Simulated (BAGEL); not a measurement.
# HF/ANO-RCC-VDZP (DKH2, density fitting with AutoAux) run of AgF (SMILES [F][Ag])

Aim: the energy change on altering one bond length of AgF at HF/ANO-RCC-VDZP (DKH2, density fitting with AutoAux), from 2 runs. 

The calculation is run with BAGEL 1.2.2.

## 1. The structure to begin with

The species is AgF (2 atoms), meant as a singlet with charge 0. As SMILES, `[F][Ag]`. Geometry: relaxed at PBE0-D4/def2-TZVP.

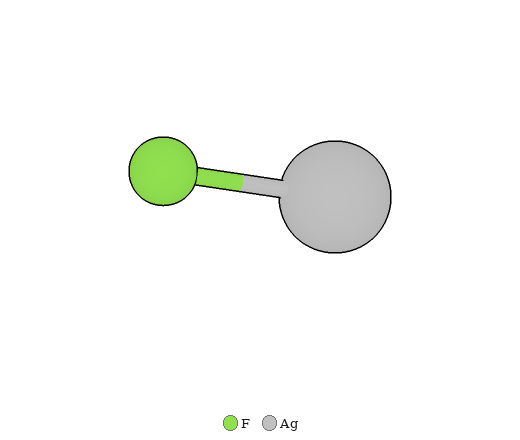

The structure, seen from a chosen angle (fluorine green, silver light grey).

## 2. The energy at HF/ANO-RCC-VDZP (DKH2, density fitting with AutoAux)

Input file calc.json:

```json
{ "bagel": [

{
  "title": "molecule",
  "basis": "ano-rcc-vdzp.json",
  "df_basis": "ano-rcc-vdzp-autoaux.json",
  "angstrom": true,
  "dkh": true,
  "geometry": [
    { "atom": "F", "xyz": [    0.860000,   -0.334300,    0.425600 ] },
    { "atom": "Ag", "xyz": [   -0.830500,    0.274100,   -0.421500 ] }
  ]
},
{ "title": "hf" },
{ "title": "print", "file": "orbitals.molden", "orbitals": true }

]}
```

The basis set ANO-RCC-VDZP is read from a file made from the Basis Set Exchange's data (not shown).

Started as:

```sh
$ BAGEL_NUM_THREADS=1 BAGEL calc.json > calc.out
```

Standard output:

```text
* using 1 threads per process

  ===============================================================
  ===============================================================

  *** Geometry ***

  { "atom" : "F", "xyz" : [      1.625164,     -0.631735,      0.804267 ] },
  { "atom" : "Ag", "xyz" : [     -1.569418,      0.517974,     -0.796520 ] },

  Number of auxiliary basis functions:      711

  Since a DF basis is specified, we compute 2- and 3-index integrals:
    o Being stored without compression. Storage requirement is 0.018 GB

  Number of basis functions:       57
  Number of electrons      :       56

    * METHOD: MOLECULE                             0.67

  *** RHF ***

  === Nuclear Repulsion ===
   112.6910481916

      * DIIS with orbital gradients will be used.

  === RHF iteration (ano-rcc-vdzp.json) ===
      0      -5411.02237980          0.04418921           0.09
      1      -5411.15465018          0.03896222           0.08
      2      -5411.44637558          0.00179261           0.08
      3      -5411.44716375          0.00080654           0.08
      4      -5411.44741896          0.00016892           0.08
      5      -5411.44744455          0.00003842           0.08
      6      -5411.44744641          0.00001735           0.08
      7      -5411.44744692          0.00000865           0.08
      8      -5411.44744709          0.00000522           0.08
      9      -5411.44744712          0.00000185           0.08
     10      -5411.44744713          0.00000105           0.08
     11      -5411.44744713          0.00000043           0.08
     12      -5411.44744713          0.00000012           0.08
     13      -5411.44744713          0.00000005           0.08
     14      -5411.44744713          0.00000003           0.09
     15      -5411.44744713          0.00000002           0.09
     16      -5411.44744713          0.00000001           0.08
    * SCF iteration converged.

    * Permanent dipole moment:
           (    2.433794,    -0.875907,     1.219560) a.u.

    * METHOD: HF                                   2.21

    * METHOD: PRINT                                0.01

  ===============================================================
```

It took 3.3 s on 1 thread of Arm Neoverse V1, shared host.

## 3. The distorted shape: the energy at HF/ANO-RCC-VDZP (DKH2, density fitting with AutoAux)

Input file hf.json:

```json
{ "bagel" : [

{
  "title" : "molecule",
  "basis" : "ano-rcc-vdzp.json",
  "df_basis" : "ano-rcc-vdzp-autoaux.json",
  "angstrom" : true,
  "dkh" : true,
  "geometry" : [
    { "atom" : "F", "xyz" : [    1.282611,   -0.486395,    0.637368 ] },
    { "atom" : "Ag", "xyz" : [   -0.830500,    0.274100,   -0.421500 ] }
  ]
},
{ "title" : "hf" },
{ "title" : "print", "file" : "orbitals.molden", "orbitals" : true }

]}
```

The basis set ANO-RCC-VDZP is read from a file made from the Basis Set Exchange's data (not shown).

Started as:

```sh
$ BAGEL_NUM_THREADS=1 BAGEL hf.json > hf.out
```

Standard output:

```text
* using 1 threads per process

  ===============================================================
  ===============================================================

  *** Geometry ***

  { "atom" : "F", "xyz" : [      2.423784,     -0.919153,      1.204451 ] },
  { "atom" : "Ag", "xyz" : [     -1.569418,      0.517974,     -0.796520 ] },

  Number of auxiliary basis functions:      711

  Since a DF basis is specified, we compute 2- and 3-index integrals:
    o Being stored without compression. Storage requirement is 0.018 GB

  Number of basis functions:       57
  Number of electrons      :       56

    * METHOD: MOLECULE                             0.67

  *** RHF ***

  === Nuclear Repulsion ===
    90.1534351776

      * DIIS with orbital gradients will be used.

  === RHF iteration (ano-rcc-vdzp.json) ===
      0      -5410.98536626          0.04408403           0.09
      1      -5411.09409858          0.03957944           0.08
      2      -5411.42039327          0.00303778           0.08
      3      -5411.42248366          0.00062824           0.09
      4      -5411.42275167          0.00014870           0.08
      5      -5411.42277599          0.00002737           0.08
      6      -5411.42277715          0.00001188           0.08
      7      -5411.42277739          0.00000586           0.08
      8      -5411.42277745          0.00000276           0.08
      9      -5411.42277747          0.00000091           0.08
     10      -5411.42277747          0.00000040           0.08
     11      -5411.42277747          0.00000021           0.08
     12      -5411.42277747          0.00000007           0.09
     13      -5411.42277747          0.00000002           0.09
     14      -5411.42277747          0.00000001           0.09
    * SCF iteration converged.

    * Permanent dipole moment:
           (    3.323326,    -1.196043,     1.665300) a.u.

    * METHOD: HF                                   2.06

    * METHOD: PRINT                                0.01

  ===============================================================
```

Wall time 2.9 s (1 thread of Arm Neoverse V1, shared host).

## 4. Outcome

At HF/ANO-RCC-VDZP (DKH2, density fitting with AutoAux):

| quantity | value |
| --- | --- |
| run 1, HF/ANO-RCC-VDZP: total energy | -5411.44745 Eh |
| run 1, HF/ANO-RCC-VDZP: dipole moment | 7.27 D |
| run 1, HF/ANO-RCC-VDZP: HOMO energy | -11.96 eV |
| run 1, HF/ANO-RCC-VDZP: LUMO energy | -0.38 eV |
| run 1, HF/ANO-RCC-VDZP: HOMO–LUMO gap | 11.58 eV |
| distorted shape: total energy | -5411.42278 Eh |
| distorted shape: dipole moment | 9.93 D |
| distorted shape: HOMO energy | -11.23 eV |
| distorted shape: LUMO energy | -1.10 eV |
| distorted shape: HOMO–LUMO gap | 10.13 eV |
| energy change with the F1–Ag2 bond stretched from 1.986 to 2.483 Å | 0.671 eV |

With the F1–Ag2 bond stretched from 1.986 to 2.483 Å the energy rises by 0.67 eV (64.8 kJ/mol). The first shape isn't relaxed at this level, so the change isn't measured from a minimum.
